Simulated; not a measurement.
# 1T-BiSCl monolayer: how its atoms lie

1T-BiSCl monolayer; a = 4.016 Å in the plane. Cell and atoms were relaxed with PBE with D3(BJ) dispersion.

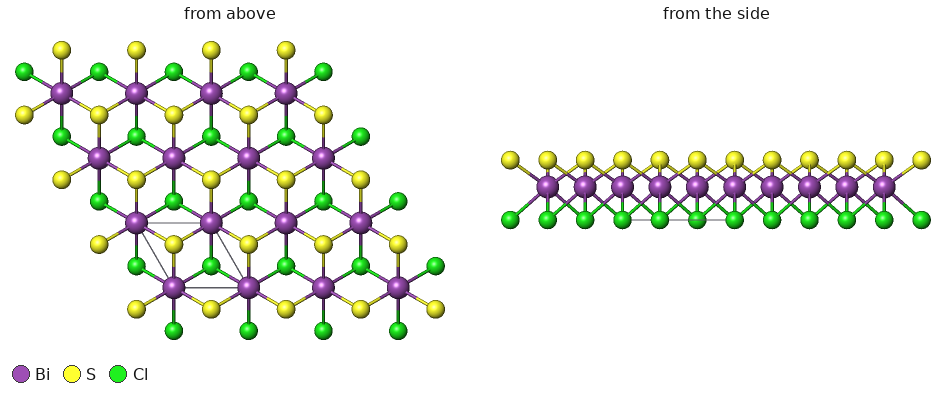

From bottom to top the planes hold Cl, Bi, S, and the layer measures 3.22 Å from the lowest to the highest nuclei. Each Bi has three S and three Cl neighbours, three at 2.73 Å and three at 2.92 Å, at the corners of a distorted octahedron. Seen from above, the upper and lower neighbours of Bi show at different places, turned by about 60°, which tells the octahedron from a prism.

Cost of the run (cell relaxation, PBE-D3(BJ), BiSCl, 3 atoms, k-mesh 12×12×1, cutoff 420 eV): 58 s of wall time on 2 threads of Arm Neoverse V2, shared host.
